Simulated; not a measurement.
## Molecular dynamics of CH4F4Zr (part 1 of 5)

CH4F4Zr, computed with RKS B3LYP-D4/def2-SVP.

It belongs to a series of runs on one base structure; here: dynamics from the highest image of the converged band. Figures and captions count atoms from 1; the log counts them from 0 in places.

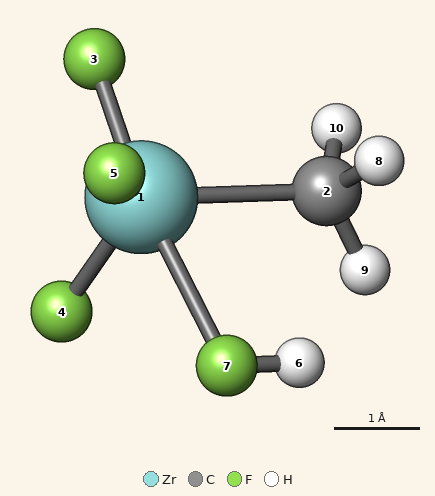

*The input geometry (ball-and-stick view, seen at a tilt; atoms are numbered from 1 in the order of the input). Sticks mark near contacts.*

Bond lengths as drawn: C–H 1.11 Å, C–Zr 2.26 Å, F–H 0.94 Å and F–Zr 1.91 to 2.43 Å.

The input:
```yaml
crystal:
  periodic: [false, false, false]
  atoms:
    - { symbol: Zr, position_ang: [-0.564562, 0.655613, -0.750572] }
    - { symbol: C, position_ang: [0.481561, -1.127358, 0.16966] }
    - { symbol: F, position_ang: [-1.040205, -0.12165, -2.425454] }
    - { symbol: F, position_ang: [-2.242214, 1.023944, 0.094815] }
    - { symbol: F, position_ang: [0.634614, 2.069516, -1.229942] }
    - { symbol: H, position_ang: [0.510722, 0.561571, 1.801355] }
    - { symbol: F, position_ang: [0.209193, 1.371527, 1.439225] }
    - { symbol: H, position_ang: [1.582007, -1.045255, 0.083611] }
    - { symbol: H, position_ang: [0.239739, -1.364854, 1.225507] }
    - { symbol: H, position_ang: [0.189044, -2.022853, -0.408206] }
basis:
  gaussian: { orbitals: def2-SVP }
hamiltonian:
  xc: b3lyp
  dispersion: d4
md:
  timestep: 0.5
  n_steps: 200
  ensemble: nve
  temperature: 300.0
  initial_velocities: maxwell_boltzmann
  seed: 10989
```

Launched with:
```bash
dft run input.yaml --threads 2 --pin off --max-ram 3072MiB --backend cpu --events-out ev --progress --plain --runs-dir out
```

The program's output:
```
Engine: dft, x86_64-unknown-linux-gnu
Functional definition: B3LYP
  parameter a0 = 0.2
  parameter ax = 0.72
  parameter ac = 0.81
  exchange = (1 - a0 - ax)*slater_x + ax*b88_x + a0*exact_x
  correlation = (1 - ac)*vwn_rpa_c + ac*lyp_c
1289 factors; integrals over basis functions are off by at most 3.8e-4 eV
mean field evaluation 1: about -13236.0851 eV, gradient 8.1e1 eV
mean field evaluation 2: about -13191.6592 eV, gradient 1.8e2 eV
mean field evaluation 4: about -13248.4400 eV, gradient 9.9e0 eV
mean field evaluation 8: about -13248.6569 eV, gradient 4.7e-1 eV
mean field evaluation 16: about -13248.6573 eV, gradient 8.4e-5 eV
mean field -13248.65729920 eV, -486.8791754833 hartree, gradient 8.3e-5 eV, S^2 0.000000; 0 other end points of the search recorded, 0 dependent functions left out
the calculation of the forces begins
reference -13248.65763984 eV, -486.8791880013 hartree; 29, 29 occupied and 92, 92 virtual orbitals, 1289 factors
md step     0: t =     0.00 fs  T =   300.0 K  F+E_penalty+E_count = -13248.95043809 eV  E_kin = 0.310224 eV  conserved = -13248.64021409 eV  (28 SCF iters)
these checks for a lower state are left out or cut short: starts, cluster_reference, orbital_swaps, neighbouring_geometries, increment
1289 factors; integrals over basis functions are off by at most 3.8e-4 eV
mean field -13248.65184705 eV, -486.8789751202 hartree, gradient 8.2e-6 eV, S^2 0.000000; 0 other end points of the search recorded, 0 dependent functions left out
the calculation of the forces begins
reference -13248.65218775 eV, -486.8789876410 hartree; 29, 29 occupied and 92, 92 virtual orbitals, 1289 factors
md step     1: t =     0.50 fs  T =   294.9 K  F+E_penalty+E_count = -13248.94501867 eV  E_kin = 0.304937 eV  conserved = -13248.64008164 eV  (32 SCF iters, 3 dispersion substeps)
[... from here on the SCF iterations and repeated set-up lines of each step are left out, up to the last step ...]
md step     2: t =     1.00 fs  T =   282.3 K  F+E_penalty+E_count = -13248.93161836 eV  E_kin = 0.291947 eV  conserved = -13248.63967128 eV  (32 SCF iters, 3 dispersion substeps)
md step     3: t =     1.50 fs  T =   268.3 K  F+E_penalty+E_count = -13248.91661396 eV  E_kin = 0.277417 eV  conserved = -13248.63919648 eV  (32 SCF iters, 3 dispersion substeps)
md step     4: t =     2.00 fs  T =   259.4 K  F+E_penalty+E_count = -13248.90722792 eV  E_kin = 0.268265 eV  conserved = -13248.63896332 eV  (32 SCF iters, 3 dispersion substeps)
md step     5: t =     2.50 fs  T =   259.0 K  F+E_penalty+E_count = -13248.90698478 eV  E_kin = 0.267861 eV  conserved = -13248.63912367 eV  (32 SCF iters, 3 dispersion substeps)
md step     6: t =     3.00 fs  T =   264.9 K  F+E_penalty+E_count = -13248.91348674 eV  E_kin = 0.273947 eV  conserved = -13248.63954017 eV  (32 SCF iters, 3 dispersion substeps)
md step     7: t =     3.50 fs  T =   271.2 K  F+E_penalty+E_count = -13248.92040564 eV  E_kin = 0.280482 eV  conserved = -13248.63992400 eV  (32 SCF iters, 3 dispersion substeps)
md step     8: t =     4.00 fs  T =   272.4 K  F+E_penalty+E_count = -13248.92176465 eV  E_kin = 0.281691 eV  conserved = -13248.64007351 eV  (32 SCF iters, 3 dispersion substeps)
md step     9: t =     4.50 fs  T =   266.0 K  F+E_penalty+E_count = -13248.91507645 eV  E_kin = 0.275107 eV  conserved = -13248.63996937 eV  (32 SCF iters, 3 dispersion substeps)
md step    10: t =     5.00 fs  T =   253.4 K  F+E_penalty+E_count = -13248.90179610 eV  E_kin = 0.262083 eV  conserved = -13248.63971351 eV  (32 SCF iters, 3 dispersion substeps)
md step    11: t =     5.50 fs  T =   238.3 K  F+E_penalty+E_count = -13248.88584658 eV  E_kin = 0.246413 eV  conserved = -13248.63943363 eV  (32 SCF iters, 3 dispersion substeps)
md step    12: t =     6.00 fs  T =   224.7 K  F+E_penalty+E_count = -13248.87162549 eV  E_kin = 0.232396 eV  conserved = -13248.63922968 eV  (32 SCF iters, 3 dispersion substeps)
md step    13: t =     6.50 fs  T =   215.9 K  F+E_penalty+E_count = -13248.86237170 eV  E_kin = 0.223210 eV  conserved = -13248.63916198 eV  (32 SCF iters, 3 dispersion substeps)
md step    14: t =     7.00 fs  T =   212.7 K  F+E_penalty+E_count = -13248.85916443 eV  E_kin = 0.219914 eV  conserved = -13248.63925067 eV  (32 SCF iters, 3 dispersion substeps)
md step    15: t =     7.50 fs  T =   213.8 K  F+E_penalty+E_count = -13248.86060744 eV  E_kin = 0.221138 eV  conserved = -13248.63946985 eV  (32 SCF iters, 3 dispersion substeps)
md step    16: t =     8.00 fs  T =   216.2 K  F+E_penalty+E_count = -13248.86329375 eV  E_kin = 0.223557 eV  conserved = -13248.63973644 eV  (32 SCF iters, 3 dispersion substeps)
md step    17: t =     8.50 fs  T =   215.9 K  F+E_penalty+E_count = -13248.86317208 eV  E_kin = 0.223255 eV  conserved = -13248.63991673 eV  (30 SCF iters, 3 dispersion substeps)
md step    18: t =     9.00 fs  T =   210.6 K  F+E_penalty+E_count = -13248.85763571 eV  E_kin = 0.217755 eV  conserved = -13248.63988099 eV  (32 SCF iters, 3 dispersion substeps)
md step    19: t =     9.50 fs  T =   201.0 K  F+E_penalty+E_count = -13248.84742595 eV  E_kin = 0.207816 eV  conserved = -13248.63960957 eV  (32 SCF iters, 3 dispersion substeps)
md step    20: t =    10.00 fs  T =   191.0 K  F+E_penalty+E_count = -13248.83677500 eV  E_kin = 0.197505 eV  conserved = -13248.63926968 eV  (32 SCF iters, 3 dispersion substeps)
md step    21: t =    10.50 fs  T =   185.4 K  F+E_penalty+E_count = -13248.83080826 eV  E_kin = 0.191681 eV  conserved = -13248.63912763 eV  (32 SCF iters, 3 dispersion substeps)
md step    22: t =    11.00 fs  T =   186.0 K  F+E_penalty+E_count = -13248.83161971 eV  E_kin = 0.192307 eV  conserved = -13248.63931225 eV  (32 SCF iters, 3 dispersion substeps)
md step    23: t =    11.50 fs  T =   190.3 K  F+E_penalty+E_count = -13248.83641782 eV  E_kin = 0.196738 eV  conserved = -13248.63967937 eV  (32 SCF iters, 3 dispersion substeps)
md step    24: t =    12.00 fs  T =   193.1 K  F+E_penalty+E_count = -13248.83962525 eV  E_kin = 0.199673 eV  conserved = -13248.63995182 eV  (32 SCF iters, 3 dispersion substeps)
md step    25: t =    12.50 fs  T =   190.5 K  F+E_penalty+E_count = -13248.83697307 eV  E_kin = 0.197012 eV  conserved = -13248.63996122 eV  (32 SCF iters, 3 dispersion substeps)
md step    26: t =    13.00 fs  T =   182.2 K  F+E_penalty+E_count = -13248.82811679 eV  E_kin = 0.188380 eV  conserved = -13248.63973719 eV  (32 SCF iters, 3 dispersion substeps)
md step    27: t =    13.50 fs  T =   171.1 K  F+E_penalty+E_count = -13248.81633901 eV  E_kin = 0.176913 eV  conserved = -13248.63942646 eV  (32 SCF iters, 3 dispersion substeps)
md step    28: t =    14.00 fs  T =   161.7 K  F+E_penalty+E_count = -13248.80638434 eV  E_kin = 0.167206 eV  conserved = -13248.63917871 eV  (32 SCF iters, 3 dispersion substeps)
md step    29: t =    14.50 fs  T =   157.7 K  F+E_penalty+E_count = -13248.80212162 eV  E_kin = 0.163036 eV  conserved = -13248.63908533 eV  (32 SCF iters, 3 dispersion substeps)
md step    30: t =    15.00 fs  T =   160.4 K  F+E_penalty+E_count = -13248.80504164 eV  E_kin = 0.165870 eV  conserved = -13248.63917136 eV  (25 SCF iters, 3 dispersion substeps)
md step    31: t =    15.50 fs  T =   168.6 K  F+E_penalty+E_count = -13248.81380340 eV  E_kin = 0.174395 eV  conserved = -13248.63940799 eV  (32 SCF iters, 3 dispersion substeps)
md step    32: t =    16.00 fs  T =   178.9 K  F+E_penalty+E_count = -13248.82468659 eV  E_kin = 0.184965 eV  conserved = -13248.63972138 eV  (32 SCF iters, 3 dispersion substeps)
md step    33: t =    16.50 fs  T =   186.5 K  F+E_penalty+E_count = -13248.83281025 eV  E_kin = 0.192815 eV  conserved = -13248.63999556 eV  (32 SCF iters, 3 dispersion substeps)
md step    34: t =    17.00 fs  T =   187.5 K  F+E_penalty+E_count = -13248.83401620 eV  E_kin = 0.193926 eV  conserved = -13248.64008977 eV  (32 SCF iters, 3 dispersion substeps)
md step    35: t =    17.50 fs  T =   181.0 K  F+E_penalty+E_count = -13248.82705800 eV  E_kin = 0.187157 eV  conserved = -13248.63990095 eV  (32 SCF iters, 3 dispersion substeps)
md step    36: t =    18.00 fs  T =   169.8 K  F+E_penalty+E_count = -13248.81507195 eV  E_kin = 0.175604 eV  conserved = -13248.63946809 eV  (29 SCF iters, 3 dispersion substeps)
md step    37: t =    18.50 fs  T =   160.3 K  F+E_penalty+E_count = -13248.80480656 eV  E_kin = 0.165780 eV  conserved = -13248.63902617 eV  (32 SCF iters, 3 dispersion substeps)
md step    38: t =    19.00 fs  T =   158.7 K  F+E_penalty+E_count = -13248.80299137 eV  E_kin = 0.164112 eV  conserved = -13248.63887960 eV  (32 SCF iters, 3 dispersion substeps)
md step    39: t =    19.50 fs  T =   167.0 K  F+E_penalty+E_count = -13248.81183013 eV  E_kin = 0.172686 eV  conserved = -13248.63914425 eV  (32 SCF iters, 3 dispersion substeps)
md step    40: t =    20.00 fs  T =   181.5 K  F+E_penalty+E_count = -13248.82731803 eV  E_kin = 0.187685 eV  conserved = -13248.63963333 eV  (32 SCF iters, 3 dispersion substeps)
md step    41: t =    20.50 fs  T =   195.3 K  F+E_penalty+E_count = -13248.84197446 eV  E_kin = 0.201943 eV  conserved = -13248.64003156 eV  (32 SCF iters, 3 dispersion substeps)
md step    42: t =    21.00 fs  T =   202.5 K  F+E_penalty+E_count = -13248.84954863 eV  E_kin = 0.209404 eV  conserved = -13248.64014444 eV  (32 SCF iters, 3 dispersion substeps)
md step    43: t =    21.50 fs  T =   201.2 K  F+E_penalty+E_count = -13248.84807805 eV  E_kin = 0.208099 eV  conserved = -13248.63997855 eV  (32 SCF iters, 3 dispersion substeps)
md step    44: t =    22.00 fs  T =   193.7 K  F+E_penalty+E_count = -13248.83995939 eV  E_kin = 0.200297 eV  conserved = -13248.63966201 eV  (32 SCF iters, 3 dispersion substeps)
md step    45: t =    22.50 fs  T =   184.4 K  F+E_penalty+E_count = -13248.83005683 eV  E_kin = 0.190714 eV  conserved = -13248.63934257 eV  (32 SCF iters, 3 dispersion substeps)
md step    46: t =    23.00 fs  T =   178.2 K  F+E_penalty+E_count = -13248.82337510 eV  E_kin = 0.184241 eV  conserved = -13248.63913443 eV  (32 SCF iters, 3 dispersion substeps)
md step    47: t =    23.50 fs  T =   178.0 K  F+E_penalty+E_count = -13248.82319605 eV  E_kin = 0.184092 eV  conserved = -13248.63910444 eV  (32 SCF iters, 3 dispersion substeps)
md step    48: t =    24.00 fs  T =   184.4 K  F+E_penalty+E_count = -13248.82998275 eV  E_kin = 0.190716 eV  conserved = -13248.63926676 eV  (32 SCF iters, 3 dispersion substeps)
md step    49: t =    24.50 fs  T =   195.0 K  F+E_penalty+E_count = -13248.84117648 eV  E_kin = 0.201605 eV  conserved = -13248.63957178 eV  (32 SCF iters, 3 dispersion substeps)
md step    50: t =    25.00 fs  T =   205.2 K  F+E_penalty+E_count = -13248.85204586 eV  E_kin = 0.212148 eV  conserved = -13248.63989808 eV  (32 SCF iters, 3 dispersion substeps)
md step    51: t =    25.50 fs  T =   210.4 K  F+E_penalty+E_count = -13248.85764732 eV  E_kin = 0.217571 eV  conserved = -13248.64007626 eV  (32 SCF iters, 3 dispersion substeps)
md step    52: t =    26.00 fs  T =   208.4 K  F+E_penalty+E_count = -13248.85543288 eV  E_kin = 0.215458 eV  conserved = -13248.63997452 eV  (32 SCF iters, 3 dispersion substeps)
md step    53: t =    26.50 fs  T =   200.7 K  F+E_penalty+E_count = -13248.84714555 eV  E_kin = 0.207522 eV  conserved = -13248.63962312 eV  (32 SCF iters, 3 dispersion substeps)
md step    54: t =    27.00 fs  T =   192.4 K  F+E_penalty+E_count = -13248.83820228 eV  E_kin = 0.198944 eV  conserved = -13248.63925851 eV  (32 SCF iters, 3 dispersion substeps)
md step    55: t =    27.50 fs  T =   188.5 K  F+E_penalty+E_count = -13248.83410026 eV  E_kin = 0.194938 eV  conserved = -13248.63916194 eV  (29 SCF iters, 3 dispersion substeps)
md step    56: t =    28.00 fs  T =   190.4 K  F+E_penalty+E_count = -13248.83629071 eV  E_kin = 0.196891 eV  conserved = -13248.63939959 eV  (32 SCF iters, 3 dispersion substeps)
md step    57: t =    28.50 fs  T =   194.8 K  F+E_penalty+E_count = -13248.84121072 eV  E_kin = 0.201449 eV  conserved = -13248.63976181 eV  (32 SCF iters, 3 dispersion substeps)
md step    58: t =    29.00 fs  T =   196.6 K  F+E_penalty+E_count = -13248.84332488 eV  E_kin = 0.203349 eV  conserved = -13248.63997616 eV  (32 SCF iters, 3 dispersion substeps)
md step    59: t =    29.50 fs  T =   192.7 K  F+E_penalty+E_count = -13248.83919172 eV  E_kin = 0.199262 eV  conserved = -13248.63992954 eV  (32 SCF iters, 3 dispersion substeps)
md step    60: t =    30.00 fs  T =   183.4 K  F+E_penalty+E_count = -13248.82930749 eV  E_kin = 0.189615 eV  conserved = -13248.63969284 eV  (32 SCF iters, 3 dispersion substeps)
md step    61: t =    30.50 fs  T =   171.9 K  F+E_penalty+E_count = -13248.81717755 eV  E_kin = 0.177763 eV  conserved = -13248.63941439 eV  (32 SCF iters, 3 dispersion substeps)
md step    62: t =    31.00 fs  T =   162.3 K  F+E_penalty+E_count = -13248.80708269 eV  E_kin = 0.167861 eV  conserved = -13248.63922158 eV  (32 SCF iters, 3 dispersion substeps)
md step    63: t =    31.50 fs  T =   157.5 K  F+E_penalty+E_count = -13248.80205204 eV  E_kin = 0.162869 eV  conserved = -13248.63918267 eV  (32 SCF iters, 3 dispersion substeps)
md step    64: t =    32.00 fs  T =   158.0 K  F+E_penalty+E_count = -13248.80271926 eV  E_kin = 0.163411 eV  conserved = -13248.63930811 eV  (33 SCF iters, 3 dispersion substeps)
md step    65: t =    32.50 fs  T =   162.0 K  F+E_penalty+E_count = -13248.80712122 eV  E_kin = 0.167562 eV  conserved = -13248.63955927 eV  (32 SCF iters, 3 dispersion substeps)
md step    66: t =    33.00 fs  T =   165.8 K  F+E_penalty+E_count = -13248.81133722 eV  E_kin = 0.171488 eV  conserved = -13248.63984941 eV  (32 SCF iters, 3 dispersion substeps)
md step    67: t =    33.50 fs  T =   165.2 K  F+E_penalty+E_count = -13248.81092108 eV  E_kin = 0.170873 eV  conserved = -13248.64004832 eV  (32 SCF iters, 3 dispersion substeps)
md step    68: t =    34.00 fs  T =   157.6 K  F+E_penalty+E_count = -13248.80298165 eV  E_kin = 0.162964 eV  conserved = -13248.64001724 eV  (32 SCF iters, 3 dispersion substeps)
md step    69: t =    34.50 fs  T =   143.7 K  F+E_penalty+E_count = -13248.78826789 eV  E_kin = 0.148566 eV  conserved = -13248.63970176 eV  (32 SCF iters, 3 dispersion substeps)
md step    70: t =    35.00 fs  T =   128.2 K  F+E_penalty+E_count = -13248.77183962 eV  E_kin = 0.132605 eV  conserved = -13248.63923436 eV  (32 SCF iters, 3 dispersion substeps)
md step    71: t =    35.50 fs  T =   118.0 K  F+E_penalty+E_count = -13248.76089622 eV  E_kin = 0.121979 eV  conserved = -13248.63891672 eV  (33 SCF iters, 3 dispersion substeps)
md step    72: t =    36.00 fs  T =   117.2 K  F+E_penalty+E_count = -13248.76023106 eV  E_kin = 0.121234 eV  conserved = -13248.63899720 eV  (26 SCF iters, 3 dispersion substeps)
md step    73: t =    36.50 fs  T =   124.9 K  F+E_penalty+E_count = -13248.76860264 eV  E_kin = 0.129171 eV  conserved = -13248.63943201 eV  (33 SCF iters, 3 dispersion substeps)
md step    74: t =    37.00 fs  T =   134.9 K  F+E_penalty+E_count = -13248.77938739 eV  E_kin = 0.139469 eV  conserved = -13248.63991840 eV  (30 SCF iters, 3 dispersion substeps)
md step    75: t =    37.50 fs  T =   140.1 K  F+E_penalty+E_count = -13248.78504433 eV  E_kin = 0.144882 eV  conserved = -13248.64016248 eV  (32 SCF iters, 3 dispersion substeps)
md step    76: t =    38.00 fs  T =   136.8 K  F+E_penalty+E_count = -13248.78158494 eV  E_kin = 0.141509 eV  conserved = -13248.64007570 eV  (32 SCF iters, 3 dispersion substeps)
md step    77: t =    38.50 fs  T =   126.0 K  F+E_penalty+E_count = -13248.77009422 eV  E_kin = 0.130336 eV  conserved = -13248.63975815 eV  (32 SCF iters, 3 dispersion substeps)
md step    78: t =    39.00 fs  T =   112.1 K  F+E_penalty+E_count = -13248.75534315 eV  E_kin = 0.115962 eV  conserved = -13248.63938112 eV  (33 SCF iters, 3 dispersion substeps)
md step    79: t =    39.50 fs  T =   100.6 K  F+E_penalty+E_count = -13248.74316540 eV  E_kin = 0.104070 eV  conserved = -13248.63909506 eV  (25 SCF iters, 3 dispersion substeps)
md step    80: t =    40.00 fs  T =    95.8 K  F+E_penalty+E_count = -13248.73804696 eV  E_kin = 0.099053 eV  conserved = -13248.63899382 eV  (25 SCF iters, 3 dispersion substeps)
md step    81: t =    40.50 fs  T =    99.1 K  F+E_penalty+E_count = -13248.74158359 eV  E_kin = 0.102476 eV  conserved = -13248.63910804 eV  (25 SCF iters, 3 dispersion substeps)
md step    82: t =    41.00 fs  T =   108.9 K  F+E_penalty+E_count = -13248.75197969 eV  E_kin = 0.112577 eV  conserved = -13248.63940246 eV  (33 SCF iters, 3 dispersion substeps)
md step    83: t =    41.50 fs  T =   120.8 K  F+E_penalty+E_count = -13248.76464832 eV  E_kin = 0.124877 eV  conserved = -13248.63977148 eV  (32 SCF iters, 3 dispersion substeps)
md step    84: t =    42.00 fs  T =   129.5 K  F+E_penalty+E_count = -13248.77394014 eV  E_kin = 0.133890 eV  conserved = -13248.64005026 eV  (32 SCF iters, 3 dispersion substeps)
md step    85: t =    42.50 fs  T =   131.2 K  F+E_penalty+E_count = -13248.77574079 eV  E_kin = 0.135668 eV  conserved = -13248.64007259 eV  (32 SCF iters, 3 dispersion substeps)
md step    86: t =    43.00 fs  T =   125.9 K  F+E_penalty+E_count = -13248.76995469 eV  E_kin = 0.130168 eV  conserved = -13248.63978665 eV  (32 SCF iters, 3 dispersion substeps)
md step    87: t =    43.50 fs  T =   117.8 K  F+E_penalty+E_count = -13248.76112607 eV  E_kin = 0.121772 eV  conserved = -13248.63935434 eV  (32 SCF iters, 3 dispersion substeps)
md step    88: t =    44.00 fs  T =   112.9 K  F+E_penalty+E_count = -13248.75587485 eV  E_kin = 0.116791 eV  conserved = -13248.63908364 eV  (26 SCF iters, 3 dispersion substeps)
md step    89: t =    44.50 fs  T =   115.2 K  F+E_penalty+E_count = -13248.75830609 eV  E_kin = 0.119133 eV  conserved = -13248.63917356 eV  (26 SCF iters, 3 dispersion substeps)
md step    90: t =    45.00 fs  T =   123.4 K  F+E_penalty+E_count = -13248.76709874 eV  E_kin = 0.127574 eV  conserved = -13248.63952520 eV  (33 SCF iters, 3 dispersion substeps)
md step    91: t =    45.50 fs  T =   132.5 K  F+E_penalty+E_count = -13248.77692057 eV  E_kin = 0.137067 eV  conserved = -13248.63985377 eV  (32 SCF iters, 3 dispersion substeps)
md step    92: t =    46.00 fs  T =   138.0 K  F+E_penalty+E_count = -13248.78262005 eV  E_kin = 0.142668 eV  conserved = -13248.63995206 eV  (32 SCF iters, 3 dispersion substeps)
md step    93: t =    46.50 fs  T =   137.9 K  F+E_penalty+E_count = -13248.78242708 eV  E_kin = 0.142614 eV  conserved = -13248.63981304 eV  (32 SCF iters, 3 dispersion substeps)
md step    94: t =    47.00 fs  T =   134.1 K  F+E_penalty+E_count = -13248.77824271 eV  E_kin = 0.138682 eV  conserved = -13248.63956043 eV  (29 SCF iters, 3 dispersion substeps)
md step    95: t =    47.50 fs  T =   130.1 K  F+E_penalty+E_count = -13248.77385495 eV  E_kin = 0.134522 eV  conserved = -13248.63933314 eV  (33 SCF iters, 3 dispersion substeps)
md step    96: t =    48.00 fs  T =   129.2 K  F+E_penalty+E_count = -13248.77278008 eV  E_kin = 0.133558 eV  conserved = -13248.63922185 eV  (26 SCF iters, 3 dispersion substeps)
md step    97: t =    48.50 fs  T =   133.0 K  F+E_penalty+E_count = -13248.77676853 eV  E_kin = 0.137507 eV  conserved = -13248.63926105 eV  (26 SCF iters, 3 dispersion substeps)
md step    98: t =    49.00 fs  T =   141.0 K  F+E_penalty+E_count = -13248.78520250 eV  E_kin = 0.145764 eV  conserved = -13248.63943856 eV  (34 SCF iters, 3 dispersion substeps)
md step    99: t =    49.50 fs  T =   150.5 K  F+E_penalty+E_count = -13248.79528906 eV  E_kin = 0.155590 eV  conserved = -13248.63969883 eV  (33 SCF iters, 3 dispersion substeps)
md step   100: t =    50.00 fs  T =   157.7 K  F+E_penalty+E_count = -13248.80299560 eV  E_kin = 0.163056 eV  conserved = -13248.63993928 eV  (33 SCF iters, 3 dispersion substeps)
md step   101: t =    50.50 fs  T =   159.3 K  F+E_penalty+E_count = -13248.80472548 eV  E_kin = 0.164702 eV  conserved = -13248.64002372 eV  (33 SCF iters, 3 dispersion substeps)
md step   102: t =    51.00 fs  T =   154.3 K  F+E_penalty+E_count = -13248.79942944 eV  E_kin = 0.159583 eV  conserved = -13248.63984693 eV  (33 SCF iters, 3 dispersion substeps)
md step   103: t =    51.50 fs  T =   145.7 K  F+E_penalty+E_count = -13248.79009610 eV  E_kin = 0.150651 eV  conserved = -13248.63944543 eV  (33 SCF iters, 3 dispersion substeps)
```

Cost: the B3LYP-D4/def2-SVP dynamics run behind this (10 atoms in its input) took 5.5 min of wall time on 2 threads of AMD EPYC 9R45 (Zen 5), with a peak memory of 0.32 GiB. The host was shared, so the time is rough. The program was a development build.
